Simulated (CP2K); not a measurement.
**CH6BCl2N (SMILES [NH3+][BH2-]C(Cl)Cl): AM1**

What is the vertical singlet–triplet gap of CH6BCl2N at AM1? 

The calculation is run with CP2K 2026.2.

3 further runs of the same task are left out: 3 set aside as unsound or not needed.

### 1 Starting point

CH6BCl2N has 11 atoms, charge 0, and is taken as a singlet. SMILES: `[NH3+][BH2-]C(Cl)Cl`. The shape is that of a GFN2-xTB optimisation. This is one conformer, not always the lowest.

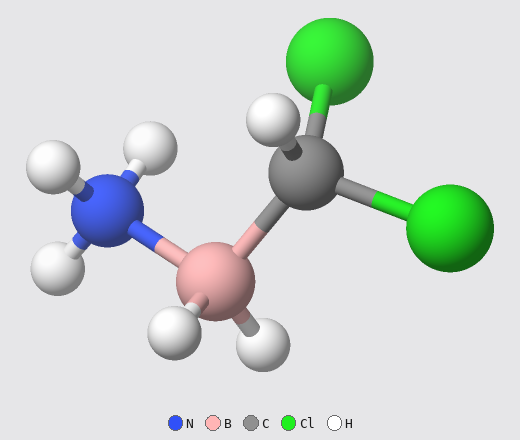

Viewed from a chosen angle; nitrogen blue, boron pink, carbon grey, chlorine green, hydrogen white.

### 2 Energy and gradient at AM1

File calc.inp:

```
&GLOBAL
   PROJECT_NAME calc
   RUN_TYPE ENERGY_FORCE
   PRINT_LEVEL MEDIUM
&END GLOBAL
&FORCE_EVAL
   METHOD QUICKSTEP
   &DFT
      CHARGE 0
      MULTIPLICITY 1
      &QS
         METHOD AM1
         EPS_DEFAULT 1.0E-10
         &SE
            &COULOMB
               CUTOFF [angstrom] 50
               RC_RANGE [angstrom] 0
            &END COULOMB
            &EXCHANGE
               CUTOFF [angstrom] 50
               RC_RANGE [angstrom] 0
            &END EXCHANGE
         &END SE
      &END QS
      &POISSON
         PERIODIC NONE
         POISSON_SOLVER ANALYTIC
      &END POISSON
      &SCF
         SCF_GUESS ATOMIC
         EPS_SCF 1.0E-06
         MAX_SCF 30
         &OT ON
            MINIMIZER DIIS
            PRECONDITIONER FULL_ALL
         &END OT
         &OUTER_SCF
            EPS_SCF 1.0E-06
            MAX_SCF 5
         &END OUTER_SCF
      &END SCF
      &PRINT
         &MOMENTS
            PERIODIC F
            REFERENCE COM
            MAX_MOMENT 1
         &END MOMENTS
         &MO_CUBES
            NLUMO 3
            NHOMO -1
            WRITE_CUBE F
         &END MO_CUBES
         &HIRSHFELD OFF
         &END HIRSHFELD
      &END PRINT
   &END DFT
   ! atoms, cell and kinds
   &SUBSYS
      ! vacuum box
      &CELL
         ABC [angstrom] 15.7 15.1 15.9
         PERIODIC NONE
      &END CELL
      &COORD
         UNIT bohr
         N     -1.7895895     0.0195209     1.8600007
         B      1.0258756     0.6378393     0.8231836
         C      0.8969018    -0.1180512    -2.1887375
         Cl    -0.7053781    -3.0962974    -2.6552353
         Cl     3.9486772    -0.3714257    -3.5608676
         H     -2.2189353    -1.7168162     1.1220249
         H     -3.0560651     1.3086731     1.2167191
         H     -1.8174441    -0.0256814     3.7754271
         H      2.4459292    -0.6752747     1.9471927
         H      1.4112097     2.8326428     1.0466815
         H     -0.1411814     1.2048705    -3.3863892
      &END COORD
      &TOPOLOGY
         &CENTER_COORDINATES
         &END CENTER_COORDINATES
      &END TOPOLOGY
   &END SUBSYS
   &PRINT
      &FORCES ON
      &END FORCES
   &END PRINT
&END FORCE_EVAL
```

The run is started by

```console
$ OMP_NUM_THREADS=1 cp2k.psmp calc.inp > calc.out
```

Log, cut to the lines that bear on the results:

```text
CP2K| version string:                                       CP2K version 2026.2
[...]
 GLOBAL| Method name                                                        CP2K
[...]
 GLOBAL| Run type                                                   ENERGY_FORCE
[...]
                             - Atoms:                                         11
[...]
                             - Spherical basis functions:                     26
[...]
 Number of electrons:                                                         32
[...]
     1 OT DIIS     0.15E+00    0.0     0.32078438       -39.8884197834 -3.99E+01
[...]
     8 OT DIIS     0.15E+00    0.0     0.00000046       -45.4265232227 -6.13E-10
  *** SCF run converged in     8 steps ***
  Core-core repulsion energy [eV]:                           2341.06456709448730
  Core Hamiltonian energy [eV]:                             -1981.00858604958717
  Two-electron integral energy [eV]:                        -3192.34908345540907
  Electronic energy [eV]:                                   -3577.18312777729170
  Total energy [eV]:                                        -1236.11856068280463
  Atomic reference energy [eV]:                              1233.98175790124083
  Heat of formation [kcal/mol]:                               -49.27584665569964
[...]
 SE_DIPOLE| Moment [Debye]          5.42401325      -0.85174419      -3.41546423
 SE_DIPOLE| Derivative [a.u.]       0.00000000       0.00000000       0.00000000
 *** WARNING in qs_scf_post_se.F:140 :: Printing of MO cube files not ***
 *** implemented for Semi-Empirical method.                           ***
 ENERGY| Total FORCE_EVAL ( QS ) energy [hartree]            -45.426523222763393
 FORCES| Atomic forces [hartree/bohr]
 FORCES|   Atom     x               y               z               |f|
 FORCES|      1  6.73559570E-03  2.26739184E-03 -1.01726797E-03   7.17942542E-03
 FORCES|      2 -2.73920773E-02 -1.77266201E-02 -3.78832846E-02   4.99970220E-02
 FORCES|      3  1.71714855E-02 -1.11531107E-02  2.05403375E-02   2.90027112E-02
 FORCES|      4  3.44045914E-03  7.75411903E-03  1.90766334E-03   8.69495834E-03
 FORCES|      5 -1.24712431E-02  4.00206748E-03  1.16325560E-02   1.75175571E-02
 FORCES|      6  1.00197600E-03  4.70562166E-03  4.84139619E-03   6.82538996E-03
 FORCES|      7  7.93164723E-03 -2.86074111E-03  1.95980131E-03   8.65654023E-03
 FORCES|      8  4.34509257E-03  1.11273247E-03 -7.98460501E-03   9.15816140E-03
 FORCES|      9  6.40403629E-03 -1.06239839E-02  7.68761959E-03   1.45938415E-02
 FORCES|     10 -1.88223465E-03  1.41304503E-02  2.93994265E-04   1.42582912E-02
 FORCES|     11 -5.28473737E-03  8.39207306E-03 -1.97821062E-03   1.01127967E-02
 FORCES| Sum    -8.88178420E-16  3.33066907E-16 -6.93889390E-17
 FORCES| Total atomic force                                       9.51109507E-16
[...]
```

It took 2 s on 1 thread of Intel Xeon Platinum 8259CL at 2.50GHz (Skylake/Cascade Lake), shared host; peak memory 0.19 GiB.

### 3 The triplet at the same level

File calc.inp:

```
&GLOBAL
  PROJECT calc
  RUN_TYPE ENERGY_FORCE
  PRINT_LEVEL MEDIUM
&END GLOBAL
&FORCE_EVAL
  METHOD Quickstep
  &DFT
    MULTIPLICITY 3
    SPIN_POLARIZED T
    ! Quickstep
    &QS
      METHOD AM1
      EPS_DEFAULT 1.0E-10
      &SE
        &COULOMB
          CUTOFF [angstrom] 50
          RC_RANGE [angstrom] 0
        &END COULOMB
        &EXCHANGE
          CUTOFF [angstrom] 50
          RC_RANGE [angstrom] 0
        &END EXCHANGE
      &END SE
    &END QS
    ! cluster boundary conditions
    &POISSON
      PERIODIC NONE
      POISSON_SOLVER ANALYTIC
    &END POISSON
    &SCF
      SCF_GUESS ATOMIC
      EPS_SCF 1.0E-06
      MAX_SCF 100
      ADDED_MOS 8
      &DIAGONALIZATION
        ALGORITHM STANDARD
      &END DIAGONALIZATION
      &MIXING
        METHOD DIRECT_P_MIXING
        ALPHA 0.4
      &END MIXING
    &END SCF
    ! extra output
    &PRINT
      &MOMENTS
        PERIODIC F
        REFERENCE COM
        MAX_MOMENT 1
      &END MOMENTS
      &MO ON
        ENERGIES T
        OCCUPATION_NUMBERS T
        NDIGITS 6
        &EACH
          QS_SCF 0
        &END EACH
        ADD_LAST NUMERIC
      &END MO
      &HIRSHFELD OFF
      &END HIRSHFELD
    &END PRINT
  &END DFT
  &SUBSYS
    ! box in angstrom
    &CELL
      ABC 15.7 15.1 15.9
      PERIODIC NONE
    &END CELL
    &COORD
      UNIT bohr
      N     -1.7895895     0.0195209     1.8600007
      B      1.0258756     0.6378393     0.8231836
      C      0.8969018    -0.1180512    -2.1887375
      Cl    -0.7053781    -3.0962974    -2.6552353
      Cl     3.9486772    -0.3714257    -3.5608676
      H     -2.2189353    -1.7168162     1.1220249
      H     -3.0560651     1.3086731     1.2167191
      H     -1.8174441    -0.0256814     3.7754271
      H      2.4459292    -0.6752747     1.9471927
      H      1.4112097     2.8326428     1.0466815
      H     -0.1411814     1.2048705    -3.3863892
    &END COORD
    &TOPOLOGY
      &CENTER_COORDINATES
      &END CENTER_COORDINATES
    &END TOPOLOGY
  &END SUBSYS
  &PRINT
    &FORCES ON
    &END FORCES
  &END PRINT
&END FORCE_EVAL
```

The run is started by

```console
$ OMP_NUM_THREADS=1 cp2k.psmp calc.inp > calc.out
```

Log, cut to the lines that bear on the results:

```text
CP2K| version string:                                       CP2K version 2026.2
[...]
 GLOBAL| Method name                                                        CP2K
[...]
 GLOBAL| Run type                                                   ENERGY_FORCE
[...]
                             - Atoms:                                         11
[...]
                             - Spherical basis functions:                     26
[...]
 Number of electrons:                                                         17
[...]
     1 P_Mix/Diag. 0.40E+00    0.0     0.42097889       -38.7671318054 -3.88E+01
[...]
    61 DIIS/Diag.  0.20E-06    0.0     0.00000070       -45.2759220510 -4.54E-12
  *** SCF run converged in    61 steps ***
  Core-core repulsion energy [eV]:                           2341.06456709448730
  Core Hamiltonian energy [eV]:                             -1982.56508814201379
  Two-electron integral energy [eV]:                        -3181.03994668189807
  Electronic energy [eV]:                                   -3573.08506148296237
  Total energy [eV]:                                        -1232.02049438847553
  Atomic reference energy [eV]:                              1233.98175790124083
  Heat of formation [kcal/mol]:                                45.22781463047819
[...]
 SE_DIPOLE| Moment [Debye]          5.02376340      -2.35234328      -4.44859646
 SE_DIPOLE| Derivative [a.u.]       0.00000000       0.00000000       0.00000000
 ENERGY| Total FORCE_EVAL ( QS ) energy [hartree]            -45.275922050972454
[...]
```

Run time: 1.7 s. Hardware: 1 thread of Intel Xeon Platinum 8259CL at 2.50GHz (Skylake/Cascade Lake), shared host; peak memory 0.19 GiB.

### 4 Results

At AM1:

| quantity | value |
| --- | --- |
| singlet: total energy | -45.42652 Eh |
| singlet: dipole moment | 6.47 D |
| singlet: heat of formation at this unrelaxed shape | -49.3 kcal/mol |
| singlet: largest force on an atom | 2.571 eV/Å |
| triplet: total energy | -45.27592 Eh |
| triplet: dipole moment | 7.11 D |
| triplet: HOMO energy (highest over α and β) | -6.35 eV |
| triplet: LUMO energy (lowest over α and β) | -3.10 eV |
| triplet: heat of formation at this unrelaxed shape | 45.2 kcal/mol |
| triplet: largest force on an atom | 2.571 eV/Å |
| vertical energy of the triplet above the singlet | 4.098 eV |

What this shows: At this shape the triplet lies 4.10 eV (395 kJ/mol) above the singlet. The largest force (singlet) is 2.57 eV/Å: the shape isn't a stationary point for this species at this level.
